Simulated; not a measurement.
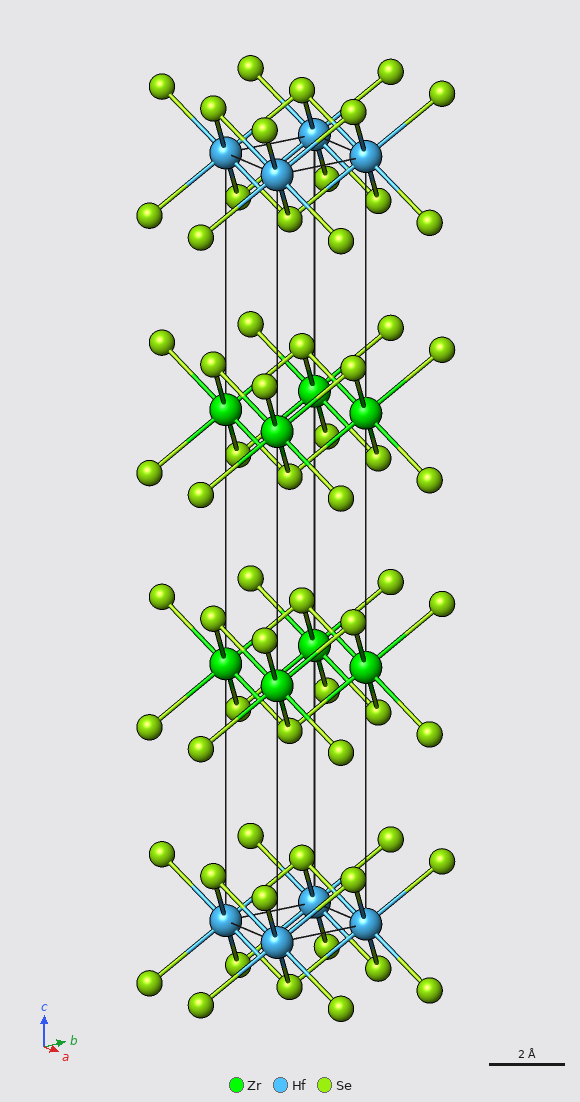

A ball-and-stick picture of a crystal structure, seen slightly off an axis. Thin lines show the conventional unit cell, with boundary atoms drawn in all their periodic places. Some atoms of the next cells are drawn as well.

HfZr2Se6, space group P-3m1 (No. 164), a = 3.790 Å, b = 3.790 Å, c = 20.816 Å, α = 90.00°, β = 90.00°, γ = 120.00°. Starting structure: a structure type filled with these elements by a generator (whether the compound takes this form wasn't checked). Earlier steps of the study, as a rule a relaxation of our own, may have changed the cell and positions, so they can lie some per cent off the listed ones. It was run through an electronic-structure code as a DFT input.

This one geometry was computed with an electronic-structure code (DFT, plane waves, PAW) at three levels of theory: PBEsol, PBE and r2SCAN.

Question: Which level gives the highest pressure at this volume, and what does that say about its equilibrium volume?

Answer: Highest: PBE (0.0 GPa), which points to the largest equilibrium volume. Lowest, with the smallest volume: PBEsol (-2.6 GPa). Levels within 0.5 GPa of each other can't be told apart.

Question: How does the band gap change with the level of theory?

Answer: PBEsol: a gap of 0.36 eV, indirect; PBE: a gap of 0.42 eV, indirect; r2SCAN: a gap of 0.73 eV, indirect.

Question: Collect the results in a table.

Answer:
| level | cutoff (eV) | k-mesh of the run's cell | gap (eV) | pressure (GPa) |
| --- | --- | --- | --- | --- |
| PBEsol | 420 | 12×12×2 | 0.36 | -2.6 |
| PBE | 420 | 12×12×2 | 0.42 | 0.0 |
| r2SCAN | 500 | 12×12×2 | 0.73 | -0.7 |

Gaps are taken on the k-mesh, the band path or extra points of each run.

Wall times with 9 atoms in the input: PBE single point, 85 s; PBEsol single point, 1.9 min; r2SCAN single point, 2.7 min. They ran on 4 threads of Intel Xeon Platinum 8259CL (Skylake/Cascade Lake). Launch command: `dft run input.yaml --threads 4 --pin off --max-ram 8192MiB --backend cpu --events-out ev --progress --plain --runs-dir out`. This isn't a like-for-like benchmark. The hosts were shared, and the program was a development build.
